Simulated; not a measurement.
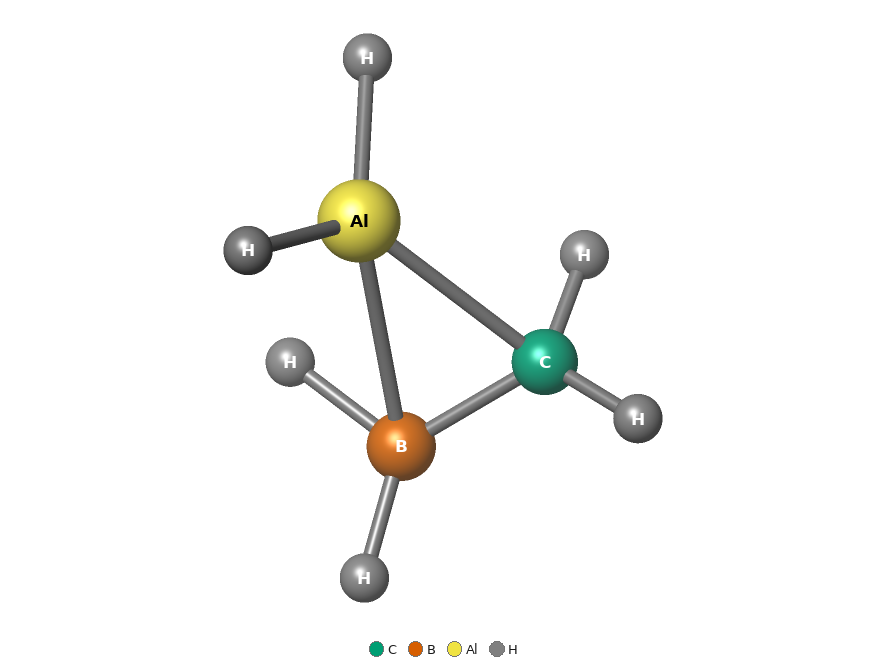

The computed structure is the end point of a PBE0-D4/def2-TZVP optimisation. No frequency run is at hand to confirm it as a minimum. Properties computed with RKS PBE0-D4/def2-TZVPP.

**Give the HOMO energy (Kohn–Sham orbital) at this level.**

−7.88 eV.

**Give the HOMO–LUMO gap at this level.**

6.09 eV.

**Give the dispersion correction at this level.**

−11.3 kJ/mol.

Timing: the PBE0-D4/def2-TZVPP run behind this (9 atoms in its input) took 2 s of wall time on 2 threads of Arm Neoverse V2. The host was shared, so the time is rough. The program was a development build.
